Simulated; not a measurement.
# GaIr2: one candidate of a structure search, part 2 of 3

Where does this trial cell of GaIr2 go when cell and atoms are let free?

DFT PBE, scalar-relativistic, plane waves, PAW. The steps go on from the part before.

### Step 3. Rough relaxation on the coarse mesh

Input file input.yaml:

```yaml
crystal:
  lattice:
    - [0.0, 3.56199381, 3.56199381]
    - [3.56199381, 0.0, 3.56199381]
    - [3.56199381, 3.56199381, 0.0]
  atoms:
    - { symbol: Ga, position: [0.0, 0.0, 0.0] }
    - { symbol: Ga, position: [0.25, 0.25, 0.25] }
    - { symbol: Ir, position: [0.625, 0.625, 0.625] }
    - { symbol: Ir, position: [0.125, 0.625, 0.625] }
    - { symbol: Ir, position: [0.625, 0.625, 0.125] }
    - { symbol: Ir, position: [0.625, 0.125, 0.625] }
basis:
  ecutwfc: 420
kpoints:
  mp_grid: { grid: [4, 4, 4] }
hamiltonian:
  xc: pbe
scf:
  occupations: { method: gaussian, width: 0.1 }
  lower_state_search: "off"
output:
  forces: true
  stress: true
  eigenvalues: true
relax:
  adjacent_minimum: "off"
  f_tol: 0.04
  max_steps: 70
  cell: { stress_tol: 0.4 }
```

The run is started by

```console
> dft run input.yaml --threads 1 --pin off --max-ram 2560MiB --backend cpu --events-out ev --progress --plain --runs-dir out
```

Log:

```text
Warning: RAYON_NUM_THREADS=1 ignored (pool sized by the plan → 1); use --threads N
Engine: dft, aarch64-unknown-linux-gnu
Pseudopotentials: kind: paw
Pseudopotential: Ga, paw, valence charge 13, recommended cutoff 420 eV (normal), Ga.paw
Pseudopotential: Ir, paw, valence charge 17, recommended cutoff 420 eV (normal), Ir.paw
Functional definition: PBE
  parameter kappa = 0.804
  parameter beta = 0.06672455060314922
  exchange = pbe_x(kappa = kappa, mu = beta*pi^2/3)
  correlation = pbe_c(beta = beta)
Crystal: 6 atoms, lattice volume = 90.388 Å³
Basis set: ecut = 420 eV, 1807 PW (Γ), exchange–correlation on 72×72×72 points (8 copies of the dense FFT grid, shifted against one another)
Bands: 57, of which v1, the nominal top of the filled ones, is band 47 counted from 1 (46 counted from 0)
Symmetry: 48 space group operations
Space group: Fd-3m (ITA 227), of the structure as read, at distance tolerance 4.5e-5 Å
k-points: 8 of 64
Non-local potential: Ga, projectors of the file, l = 0: 2, l = 1: 2, l = 2: 3, l = 3: 1
Non-local potential: Ir, projectors of the file, l = 0: 3, l = 1: 2, l = 2: 2, l = 3: 1
PAW form: soft (Blöchl's): semilocal exchange-correlation on the pseudo side does not see the compensation charge
PAW one-centre angular grid: Ga, 590 points (default); XC on 64 Gauss nodes
PAW one-centre angular grid: Ir, 590 points (default); XC on 64 Gauss nodes
Initial density: superposition of atomic densities (neutral atoms: chi_scale 0, normalization atom), corrected by the library's trained network
Initial wavefunctions: pseudopotential atomic-orbital guess
Functional: x = pbe(κ = 0.804, μ = 0.2195149727645171), c = pbe(β = 0.06672455060314922)
SCF iter   1: F=—  HF=-55304.371089 eV  |F-HF|=—  |Δ(HF+E_count)|=         —  Δρ=1.21e-2  dr2=1.59e-1  ethr=1.77e-3  ⟨swp⟩=5.2  Hψ=1524  notcnv=0  defer=4
preconditioner: auto → Resta (q_TF=auto, 2.746 Å⁻¹)  ε∞=8.7  [insulator: Δε(μ)=0.166 eV  Ē_g=11.075 eV  σ=0.100 eV  W_gap=0.76  n_scr=26 (ndim 8)  ℏωp=30.8 eV  f_vac=0.000  D(μ)=3.44/eV (n_scr^D=26)  ε∞_Penn≈8.7]
SCF iter   2: F=—  HF=-55304.341937 eV  |F-HF|=—  |Δ(HF+E_count)|=   2.92e-2  Δρ=5.60e-3  dr2=4.02e-2  ethr=1.69e-4  ⟨swp⟩=1.0  Hψ=528  notcnv=0  defer=6
SCF iter   3: F=—  HF=-55304.333329 eV  |F-HF|=—  |Δ(HF+E_count)|=   8.61e-3  Δρ=1.32e-3  dr2=1.59e-3  ethr=4.28e-5  ⟨swp⟩=2.2  Hψ=642  notcnv=0  defer=6
SCF iter   4: F=—  HF=-55304.332600 eV  |F-HF|=—  |Δ(HF+E_count)|=   7.29e-4  Δρ=6.66e-4  dr2=2.24e-4  ethr=1.69e-6  ⟨swp⟩=2.0  Hψ=642  notcnv=0  defer=6
SCF iter   5: F=—  HF=-55304.332517 eV  |F-HF|=—  |Δ(HF+E_count)|=   8.32e-5  Δρ=1.03e-4  dr2=1.48e-5  ethr=2.38e-7  ⟨swp⟩=2.4  Hψ=758  notcnv=0  defer=6
SCF iter   6: F=—  HF=-55304.332498 eV  |F-HF|=—  |Δ(HF+E_count)|=   1.85e-5  Δρ=2.86e-5  dr2=6.52e-7  ethr=1.57e-8  ⟨swp⟩=2.0  Hψ=607  notcnv=0  defer=6
SCF iter   7: F=-55304.332498 eV  HF=-55304.332498 eV  |F-HF|=2.37e-9  |Δ(HF+E_count)|=   1.30e-7  Δρ=4.63e-6  dr2=1.17e-8  ethr=1.06e-10  ⟨swp⟩=8.2  Hψ=1886  notcnv=0
SCF 1 converged in 7 iterations: F = -55304.332498 eV  dr2 = 1.17e-8
relax step   1: F+E_penalty+E_count = -55304.33249836 eV  Δ(F+E_penalty+E_count) = +0.000e0 eV  max|allowed force component| = 1.118e-17 eV/Å  Δτ_max = 0.0000 Å  P = +24.283 GPa  Ω = 90.388 Å³  (7 SCF iters, dr2 threshold 1.00e-7 eV, accepted)
Crystal: 6 atoms, lattice volume = 104.377 Å³
Basis set: ecut = 420 eV, 2085 PW (Γ), exchange–correlation on 72×72×72 points (8 copies of the dense FFT grid, shifted against one another)
Initial density: handed on by an earlier stage of this run
Initial wavefunctions: those handed on with the density
iter 1 solved again at ethr=3.68e-5 eV; its pass at ethr=3.10e-3 eV (dr2=3.46e-2 eV) is discarded
SCF iter   1: F=—  HF=-55304.857348 eV  |F-HF|=—  |Δ(HF+E_count)|=         —  Δρ=7.73e-3  dr2=3.51e-2  ethr=3.68e-5  ⟨swp⟩=2.1  Hψ=2503  notcnv=0
preconditioner: auto → Resta (q_TF=auto, 2.681 Å⁻¹)  ε∞=9.0  [insulator: Δε(μ)=0.127 eV  Ē_g=10.087 eV  σ=0.100 eV  W_gap=0.58  n_scr=26 (ndim 8)  ℏωp=28.6 eV  f_vac=0.000  D(μ)=4.13/eV (n_scr^D=26)  ε∞_Penn≈9.0]
SCF iter   2: F=—  HF=-55304.851261 eV  |F-HF|=—  |Δ(HF+E_count)|=   6.09e-3  Δρ=4.18e-3  dr2=1.26e-2  ethr=3.68e-5  ⟨swp⟩=1.1  Hψ=503  notcnv=0
SCF iter   3: F=—  HF=-55304.848975 eV  |F-HF|=—  |Δ(HF+E_count)|=   2.29e-3  Δρ=7.49e-4  dr2=3.50e-4  ethr=1.34e-5  ⟨swp⟩=2.0  Hψ=703  notcnv=0
SCF iter   4: F=—  HF=-55304.848534 eV  |F-HF|=—  |Δ(HF+E_count)|=   4.41e-4  Δρ=3.82e-4  dr2=2.15e-4  ethr=3.72e-7  ⟨swp⟩=3.0  Hψ=849  notcnv=0
SCF iter   5: F=—  HF=-55304.848495 eV  |F-HF|=—  |Δ(HF+E_count)|=   3.92e-5  Δρ=1.22e-4  dr2=2.21e-5  ethr=2.29e-7  ⟨swp⟩=1.9  Hψ=502  notcnv=0
SCF iter   6: F=—  HF=-55304.848490 eV  |F-HF|=—  |Δ(HF+E_count)|=   4.62e-6  Δρ=2.13e-5  dr2=5.11e-7  ethr=6.38e-10  ⟨swp⟩=5.1  Hψ=2368  notcnv=0
SCF iter   7: F=-55304.848490 eV  HF=-55304.848490 eV  |F-HF|=2.78e-8  |Δ(HF+E_count)|=   1.73e-7  Δρ=5.21e-6  dr2=2.30e-8  ethr=5.44e-10  ⟨swp⟩=4.4  Hψ=1436  notcnv=0
SCF 2 converged in 7 iterations: F = -55304.848490 eV  dr2 = 2.30e-8
relax step   2: F+E_penalty+E_count = -55304.84849046 eV  Δ(F+E_penalty+E_count) = -5.160e-1 eV  max|allowed force component| = 5.089e-17 eV/Å  Δτ_max = 0.0000 Å  P = -7.532 GPa  Ω = 104.377 Å³  energy of the carried Pulay correction = -7.448e-3 eV  (7 SCF iters, dr2 threshold 6.00e-7 eV, accepted)
Crystal: 6 atoms, lattice volume = 100.689 Å³
Basis set: ecut = 420 eV, 1989 PW (Γ), exchange–correlation on 72×72×72 points (8 copies of the dense FFT grid, shifted against one another)
iter 1 solved again at ethr=3.56e-6 eV; its pass at ethr=3.10e-3 eV (dr2=3.35e-3 eV) is discarded
SCF iter   1: F=—  HF=-55304.960737 eV  |F-HF|=—  |Δ(HF+E_count)|=         —  Δρ=2.41e-3  dr2=3.33e-3  ethr=3.56e-6  ⟨swp⟩=2.0  Hψ=2335  notcnv=0
preconditioner: auto → Resta (q_TF=auto, 2.697 Å⁻¹)  ε∞=9.0  [insulator: Δε(μ)=0.110 eV  Ē_g=10.316 eV  σ=0.100 eV  W_gap=0.54  n_scr=26 (ndim 8)  ℏωp=29.1 eV  f_vac=0.000  D(μ)=4.64/eV (n_scr^D=50)  ε∞_Penn≈9.0]
SCF iter   2: F=—  HF=-55304.960013 eV  |F-HF|=—  |Δ(HF+E_count)|=   7.23e-4  Δρ=1.35e-3  dr2=1.12e-3  ethr=3.54e-6  ⟨swp⟩=1.0  Hψ=456  notcnv=0
SCF iter   3: F=—  HF=-55304.959744 eV  |F-HF|=—  |Δ(HF+E_count)|=   2.70e-4  Δρ=1.77e-4  dr2=3.61e-5  ethr=1.19e-6  ⟨swp⟩=2.0  Hψ=620  notcnv=0
SCF iter   4: F=—  HF=-55304.959739 eV  |F-HF|=—  |Δ(HF+E_count)|=   4.28e-6  Δρ=9.33e-5  dr2=8.12e-6  ethr=3.84e-8  ⟨swp⟩=2.0  Hψ=716  notcnv=0
SCF iter   5: F=—  HF=-55304.959730 eV  |F-HF|=—  |Δ(HF+E_count)|=   8.90e-6  Δρ=3.59e-5  dr2=1.19e-6  ethr=8.64e-9  ⟨swp⟩=2.1  Hψ=712  notcnv=0
SCF iter   6: F=-55304.959730 eV  HF=-55304.959730 eV  |F-HF|=8.61e-8  |Δ(HF+E_count)|=   1.67e-8  Δρ=1.19e-5  dr2=1.30e-7  ethr=6.38e-10  ⟨swp⟩=5.9  Hψ=1944  notcnv=0
SCF 3 converged in 6 iterations: F = -55304.959730 eV  dr2 = 1.30e-7
relax step   3: F+E_penalty+E_count = -55304.95973035 eV  Δ(F+E_penalty+E_count) = -1.112e-1 eV  max|allowed force component| = 3.547e-17 eV/Å  Δτ_max = 0.0000 Å  P = -1.763 GPa  Ω = 100.689 Å³  energy of the carried Pulay correction = -5.590e-3 eV  (6 SCF iters, dr2 threshold 6.00e-7 eV, accepted)
Crystal: 6 atoms, lattice volume = 99.742 Å³
Basis set: ecut = 420 eV, 1917 PW (Γ), exchange–correlation on 72×72×72 points (8 copies of the dense FFT grid, shifted against one another)
iter 1 solved again at ethr=1.39e-7 eV; its pass at ethr=3.10e-3 eV (dr2=1.31e-4 eV) is discarded
SCF iter   1: F=—  HF=-55304.965678 eV  |F-HF|=—  |Δ(HF+E_count)|=         —  Δρ=5.98e-4  dr2=2.02e-4  ethr=1.39e-7  ⟨swp⟩=3.1  Hψ=2212  notcnv=0
preconditioner: auto → Resta (q_TF=auto, 2.701 Å⁻¹)  ε∞=9.0  [insulator: Δε(μ)=0.127 eV  Ē_g=10.376 eV  σ=0.100 eV  W_gap=0.62  n_scr=26 (ndim 8)  ℏωp=29.3 eV  f_vac=0.000  D(μ)=4.56/eV (n_scr^D=50)  ε∞_Penn≈9.0]
SCF iter   2: F=—  HF=-55304.965635 eV  |F-HF|=—  |Δ(HF+E_count)|=   4.34e-5  Δρ=3.28e-4  dr2=6.28e-5  ethr=1.39e-7  ⟨swp⟩=1.4  Hψ=521  notcnv=0
SCF iter   3: F=—  HF=-55304.965620 eV  |F-HF|=—  |Δ(HF+E_count)|=   1.48e-5  Δρ=4.51e-5  dr2=1.78e-6  ethr=6.68e-8  ⟨swp⟩=2.0  Hψ=617  notcnv=0
SCF iter   4: F=—  HF=-55304.965620 eV  |F-HF|=—  |Δ(HF+E_count)|=   1.84e-7  Δρ=2.64e-5  dr2=6.72e-7  ethr=1.90e-9  ⟨swp⟩=2.1  Hψ=612  notcnv=0
iter 5 did not close the SCF: its close was put off for the readings that it lacked (scf_convergence_deferred on its scf_iter line)
SCF iter   5: F=-55304.965620 eV  HF=-55304.965620 eV  |F-HF|=3.00e-9  |Δ(HF+E_count)|=   6.00e-7  Δρ=6.21e-6  dr2=2.86e-8  ethr=7.15e-10  ⟨swp⟩=2.0  Hψ=671  notcnv=0
SCF iter   6: F=-55304.965620 eV  HF=-55304.965620 eV  |F-HF|=2.91e-10  |Δ(HF+E_count)|=   8.10e-9  Δρ=1.45e-6  dr2=1.36e-9  ethr=3.04e-11  ⟨swp⟩=2.0  Hψ=1557  notcnv=0
SCF 4 converged in 6 iterations: F = -55304.965620 eV  dr2 = 1.36e-9
relax step   4: F+E_penalty+E_count = -55304.96561978 eV  Δ(F+E_penalty+E_count) = -5.889e-3 eV  max|allowed force component| = 3.701e-17 eV/Å  Δτ_max = 0.0000 Å  P = -0.045 GPa  Ω = 99.742 Å³  energy of the carried Pulay correction = -5.101e-3 eV  (6 SCF iters, dr2 threshold 6.00e-7 eV, accepted)
Initial wavefunctions: pseudopotential atomic-orbital guess (no wavefunctions were taken with the density)
iter 1 solved again at ethr=1.75e-7 eV; its pass at ethr=3.10e-3 eV (dr2=1.64e-4 eV) is discarded
SCF iter   1: F=—  HF=-55304.966053 eV  |F-HF|=—  |Δ(HF+E_count)|=         —  Δρ=1.00e-3  dr2=2.85e-5  ethr=1.75e-7  ⟨swp⟩=3.0  Hψ=2487  notcnv=0
preconditioner: auto → Resta (q_TF=auto, 2.701 Å⁻¹)  ε∞=9.0  [insulator: Δε(μ)=0.124 eV  Ē_g=10.376 eV  σ=0.100 eV  W_gap=0.61  n_scr=26 (ndim 8)  ℏωp=29.3 eV  f_vac=0.000  D(μ)=4.56/eV (n_scr^D=50)  ε∞_Penn≈9.0]
SCF iter   2: F=—  HF=-55304.968445 eV  |F-HF|=—  |Δ(HF+E_count)|=   2.39e-3  Δρ=5.14e-4  dr2=9.54e-6  ethr=3.04e-8  ⟨swp⟩=2.0  Hψ=536  notcnv=0
SCF iter   3: F=—  HF=-55304.969276 eV  |F-HF|=—  |Δ(HF+E_count)|=   8.31e-4  Δρ=7.20e-5  dr2=1.93e-7  ethr=1.02e-8  ⟨swp⟩=2.0  Hψ=648  notcnv=0
SCF iter   4: F=—  HF=-55304.969287 eV  |F-HF|=—  |Δ(HF+E_count)|=   1.13e-5  Δρ=1.24e-5  dr2=3.09e-8  ethr=2.05e-10  ⟨swp⟩=2.0  Hψ=780  notcnv=0
iter 5 did not close the SCF: its close was put off for the readings that it lacked (scf_convergence_deferred on its scf_iter line)
SCF iter   5: F=-55304.969287 eV  HF=-55304.969287 eV  |F-HF|=9.24e-10  |Δ(HF+E_count)|=   3.36e-7  Δρ=1.17e-6  dr2=7.46e-10  ethr=3.28e-11  ⟨swp⟩=2.0  Hψ=663  notcnv=0
SCF iter   6: F=-55304.969287 eV  HF=-55304.969287 eV  |F-HF|=1.53e-10  |Δ(HF+E_count)|=   1.33e-9  Δρ=3.90e-7  dr2=3.07e-11  ethr=1.00e-12  ⟨swp⟩=2.2  Hψ=1410  notcnv=0
SCF 5 converged in 6 iterations: F = -55304.969287 eV  dr2 = 3.07e-11
relax step   5: F+E_penalty+E_count = -55304.96928735 eV  Δ(F+E_penalty+E_count) = -3.668e-3 eV  max|allowed force component| = 2.776e-17 eV/Å  Δτ_max = 0.0000 Å  P = -0.085 GPa  Ω = 99.742 Å³  stress off target by 8.52e-2 GPa  SCF on the basis re-selected at this cell (its energy is not comparable with the rows above)  (6 SCF iters)
basis re-selected at this cell: Δ(F+E_penalty+E_count) = -3.668e-3 eV, ΔP = -0.040 GPa vs the last step (what re-selecting the basis moved, of the pressure what is left beyond the Pulay correction that the steps carried, after the strain that the cell walked since its last selection, with what the two solves' SCF thresholds leave and, on support functions, any second-order correction that the steps lacked; it is no measure of the basis error at this ecutwfc). This SCF's stress stands 8.52e-2 GPa from its target on what of the cell is left free (relax.cell.stress_tol is 4.00e-1 GPa) and its largest allowed force component is 2.78e-17 eV/Å (relax.f_tol is 4.00e-2 eV/Å): within both
SCF converged after 6 iterations
Free energy (F): -55304.969287 eV
Harris-Foulkes:  -55304.969287 eV  (|F-HF|=1.53e-10)
Internal energy: -55304.946508 eV  (E = F + TS)
E sigma→0 (E₀):  -55304.957898 eV
Entropy (-TS):   -0.022779 eV (-3.797 meV/atom)
Fermi energy:    17.679480 eV
--- Per-component energies (eV) ---
  E_band       = -688.028804
  E_kinetic    = 2720.783990
  E_local      = -9046.175695  (includes V_loc(G=0)·N_el)
  E_nonlocal   = 1146.084943
  E_hartree    = 3779.436421
  E_xc         = -1205.808768
  E_vxc        = -1310.497996  (∫ρ·V_xc dr)
  E_paw        = -40875.547909  (= ΣΔE_a)
  E_vpaw       = -1757.096998  (= ΣTr[D̂ρ^β])
  E_aug_tail   = 0.000042  (compensation charges beyond the density's cutoff)
  E_ewald      = -11823.719533
  E_smearing   = -0.022779  (= −TS)
  E_closure    = -0.000000  (closes the sum)
  Σ components = -55304.969287   (vs F -55304.969287, Δ=0.00e0)
--- Forces (eV/Å), atoms counted from 1 ---
  atom   1  Ga    -0.00000000     0.00000000    -0.00000000
  atom   2  Ga     0.00000000     0.00000000    -0.00000000
  atom   3  Ir     0.00000000    -0.00000000    -0.00000000
  atom   4  Ir     0.00000000    -0.00000000    -0.00000000
  atom   5  Ir     0.00000000    -0.00000000    -0.00000000
  atom   6  Ir     0.00000000    -0.00000000    -0.00000000
  max |Σ_I F_I| component: 1.39e-17 eV/Å
--- Stress (GPa, compression-positive) ---
       -0.085190       0.000000       0.000000
        0.000000      -0.085190       0.000000
        0.000000       0.000000      -0.085190
  P = ⅓ Tr σ = -0.0852 GPa (-0.852 kbar)
--- Band table (eV; the first three rows and the last of 8) ---
  k-point 0: bands = ["-74.3799", "-74.3004", "-74.3004", "-74.3004", "-32.2114", "-31.5293", "-31.5293", "-31.5293", "-31.2174", "-31.2174", "-30.9740", "-30.9740", "-30.9740", "-30.8682", "-30.8682", "-30.8682", "2.9267", "2.9267", "2.9267", "2.9332", "2.9332", "3.0009", "3.0009", "3.0009", "3.0018", "3.0018", "7.3373", "9.5275", "11.6300", "11.6300", "11.6300", "12.6846", "12.6846", "12.6846", "13.0957", "13.0957", "15.0264", "17.2217", "17.2217", "17.2217", "17.3110", "17.3110", "17.3110", "17.5700", "17.5700", "17.6311", "17.6311", "17.6311", "19.2452", "19.8545", "20.3043", "20.3043", "20.3043", "21.6539", "21.6539", "21.8899", "21.8899"]
  k-point 1: bands = ["-74.3717", "-74.3088", "-74.3005", "-74.3005", "-32.1243", "-31.5362", "-31.4969", "-31.4969", "-31.1938", "-31.1938", "-31.0651", "-30.9961", "-30.9961", "-30.9054", "-30.9054", "-30.8682", "2.9192", "2.9192", "2.9311", "2.9424", "2.9424", "2.9907", "2.9907", "2.9932", "3.0089", "3.0089", "7.9783", "9.9392", "11.6371", "11.9064", "12.0106", "12.0106", "13.0545", "13.0545", "13.4464", "13.4464", "15.0813", "15.7761", "15.8633", "15.8633", "16.7567", "16.7567", "16.9326", "17.2547", "17.3417", "17.3417", "18.1097", "18.1097", "18.8378", "19.1361", "19.1361", "20.3039", "20.7564", "21.3921", "21.3921", "23.5351", "23.9095"]
  k-point 2: bands = ["-74.3601", "-74.3204", "-74.3005", "-74.3005", "-32.0155", "-31.5509", "-31.4633", "-31.4633", "-31.1701", "-31.1250", "-31.1250", "-31.0783", "-31.0783", "-30.9288", "-30.9288", "-30.8682", "2.9234", "2.9234", "2.9264", "2.9378", "2.9378", "2.9898", "2.9898", "2.9943", "3.0086", "3.0086", "9.3461", "9.8154", "10.8504", "12.3397", "12.4014", "12.4014", "13.9204", "13.9204", "13.9904", "14.0827", "14.0827", "14.3897", "14.8694", "14.8694", "15.4562", "15.4562", "17.1455", "17.1455", "17.1998", "17.4954", "17.4954", "17.7778", "18.2654", "18.8739", "18.8739", "20.3035", "21.5926", "22.4444", "22.4444", "24.2349", "24.8028"]
  k-point 7: bands = ["-74.3403", "-74.3403", "-74.3005", "-74.3005", "-31.7992", "-31.7992", "-31.3852", "-31.3852", "-31.1797", "-31.1797", "-31.1034", "-31.1034", "-30.9898", "-30.9898", "-30.9462", "-30.9462", "2.9084", "2.9084", "2.9517", "2.9517", "2.9614", "2.9614", "2.9748", "2.9748", "3.0217", "3.0217", "10.6697", "10.6697", "11.0789", "11.0789", "13.0570", "13.0570", "13.0908", "13.0908", "13.5754", "13.5754", "14.5338", "14.5338", "14.6082", "14.6082", "15.7680", "15.7680", "16.0096", "16.0096", "16.9142", "16.9142", "17.9720", "17.9720", "18.0471", "18.0471", "20.6299", "20.6299", "20.7737", "20.7737", "24.7244", "24.7244", "25.2717"]
--- Relaxed structure (4 steps of the walk, 4 accepted, 1 SCFs on fresh bases) ---
  F+E_penalty+E_count = -55304.96928735 eV   max|allowed force component| = 2.776e-17 eV/Å   (the final SCF, on the basis selected at the relaxed cell)
  cell:  # Å, volume = 99.7422 Å³
    - [-7.006136550707119e-34, 3.6808624539927592, 3.6808624539927592]
    - [3.6808624539927592, -1.1846739971006563e-33, 3.6808624539927592]
    - [3.6808624539927592, 3.6808624539927592, -1.1209818472370297e-33]
  atoms:
    - { symbol: Ga, position: [-5.783894003760329e-33, 5.416136484586255e-33, 1.5393993934229743e-33] }
    - { symbol: Ga, position: [0.24999999999999997, 0.24999999999999997, 0.24999999999999997] }
    - { symbol: Ir, position: [0.625, 0.625, 0.625] }
    - { symbol: Ir, position: [0.125, 0.625, 0.625] }
    - { symbol: Ir, position: [0.625, 0.625, 0.125] }
    - { symbol: Ir, position: [0.625, 0.125, 0.625] }
```

It took 13 s on 1 thread of Arm Neoverse V2, shared host; peak memory 0.38 GiB.

Relaxation path:

```
step  energy from step 1 (eV/cell)  largest force component (eV/Å)  pressure (GPa)  volume (Å³)
   1                        0.0000                          0.0000           24.28        90.39
   2                       -0.5160                          0.0000           -7.53       104.38
   3                       -0.6272                          0.0000           -1.76       100.69
   4                       -0.6331                          0.0000           -0.05        99.74
   5                       -0.6368                          0.0000           -0.09        99.74
```

Step 1 is the start. Step 5 repeats the geometry before it on a plane-wave basis chosen anew for that cell, so its energy need not be comparable with the rows above.

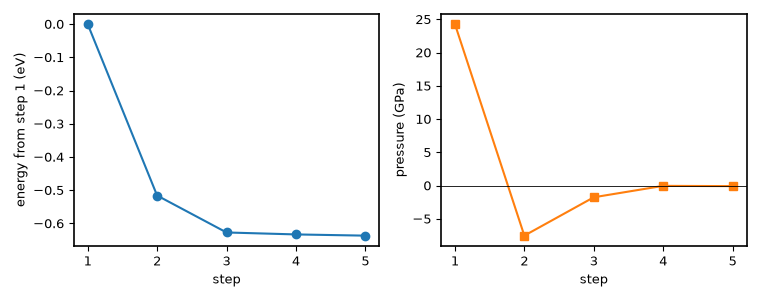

Energy and pressure along the relaxation.

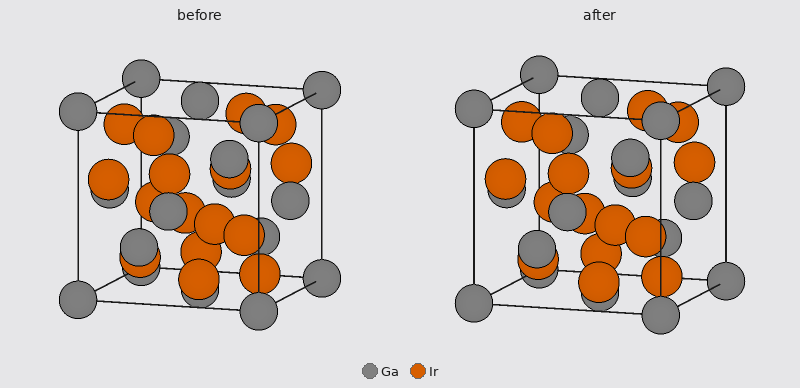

Before and after, at one scale.

Lengths and angles in the start's conventional setting:

|  | before | after | change |
| --- | --- | --- | --- |
| a (Å) | 7.124 | 7.362 | +3.3 % |
| b (Å) | 7.124 | 7.362 | +3.3 % |
| c (Å) | 7.124 | 7.362 | +3.3 % |
| volume (Å³/atom) | 15.06 | 16.62 | +10.3 % |
| shortest distance (Å) | 2.519 | 2.603 | +3.3 % |
| space group (0.01 Å) | Fd-3m | Fd-3m | same |

The run keeps the 48 symmetry operations of the start, so it could not have lowered the symmetry.

### Step 4. Spin check on a coarse mesh

Input file input.yaml:

```yaml
crystal:
  lattice:
    - [0.0, 3.680862454, 3.680862454]
    - [3.680862454, 0.0, 3.680862454]
    - [3.680862454, 3.680862454, 0.0]
  atoms:
    - { symbol: Ga, position: [0.5, 0.5, 0.5] }
    - { symbol: Ga, position: [0.75, 0.75, 0.75] }
    - { symbol: Ir, position: [0.125, 0.125, 0.125], spin: 1.0 }
    - { symbol: Ir, position: [0.625, 0.125, 0.125], spin: 1.0 }
    - { symbol: Ir, position: [0.125, 0.125, 0.625], spin: 1.0 }
    - { symbol: Ir, position: [0.125, 0.625, 0.125], spin: 1.0 }
basis:
  ecutwfc: 420
kpoints:
  mp_grid: { grid: [4, 4, 4] }
hamiltonian:
  xc: pbe
scf:
  occupations: { method: gaussian, width: 0.1 }
  lower_state_search: "off"
output:
  forces: true
  stress: true
  eigenvalues: true
  populations: true
magnetization:
  spin_polarized: true
```

The run is started by

```console
> dft run input.yaml --threads 1 --pin off --max-ram 2560MiB --backend cpu --events-out ev --progress --plain --runs-dir out
```

Log, cut to the lines that bear on the results:

```text
[...]
SCF converged after 15 iterations
Magnetization: -0.0000 μB (47.0000 up, 47.0000 down)
Absolute magnetization: 0.0000 μB (∫|ρ↑−ρ↓|, with the PAW one-centre terms)
Spin contamination: 0.0000 ħ² per cell (⟨S²⟩ above its minimum at these occupations)
[...]
        0.000000       0.000000      -0.085193
  P = ⅓ Tr σ = -0.0852 GPa (-0.852 kbar)
--- Band table (eV; the first three rows and the last of 16) ---
[...]
--- Löwdin populations: 6 sites ---
  site symbol       q [e]    m [muB]
     0     Ga     13.3384    -0.0000
     1     Ga     13.3384    -0.0000
     2     Ir     16.6888    -0.0000
     3     Ir     16.6888    -0.0000
     4     Ir     16.6888    -0.0000
     5     Ir     16.6888    -0.0000
  spilling = 0.006042 (of n_electrons = 94.000000)
```

It took 9.3 s on 1 thread of Arm Neoverse V2, shared host; peak memory 0.4 GiB.

Site by site:

| atom | Löwdin electrons |
| --- | --- |
| Ga1 | 13.34 |
| Ga2 | 13.34 |
| Ir3 | 16.69 |
| Ir4 | 16.69 |
| Ir5 | 16.69 |
| Ir6 | 16.69 |

The Löwdin counts miss 0.57 of the 94 electrons, which the atomic orbitals do not span, so they are no charges.

The same cell is solved with trial moments on Ir. The largest site moment that stays is 0.00 μB and the cell's total 0.00 μB. The workflow keeps spin only above 0.25 μB on a site, so the next run goes without spin.

[end of part 2 of 3]
